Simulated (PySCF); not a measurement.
```xyz
8
charge 0, multiplicity 1
Sn   -0.4829    0.7447   -0.5902
O    -0.2724   -0.7878    0.9686
H    -0.7227   -0.2074   -1.9280
H    -1.9213    1.3370    0.0674
H     0.7842    1.8150   -0.3937
H     0.7738   -1.1756    0.5454
Br    2.0804   -1.1524   -0.5725
H    -0.2391   -0.5737    1.9029
```

Geometry: start.

What structure does this define?

Formula BrH₅OSn. Coordination, clear cases only: 1 O trigonal pyramidal.

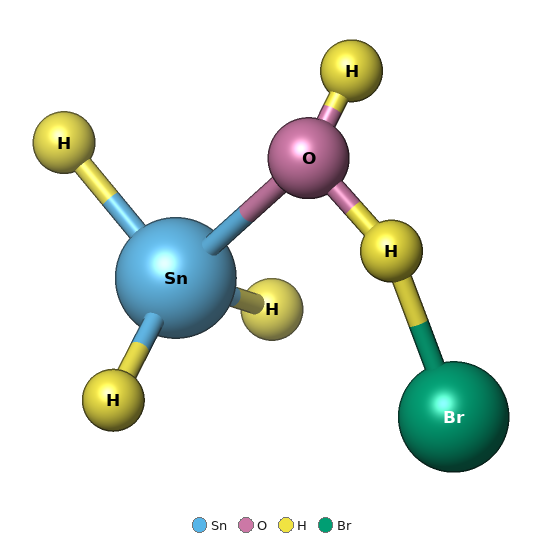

The picture comes from a calculation with PySCF.

Run time: the PBE0-D4/def2-SVP run behind this (8 atoms in its input) took 3.3 min (wall time) on 4 threads of Intel Xeon at 2.5 GHz. The host was shared, so the time is rough.
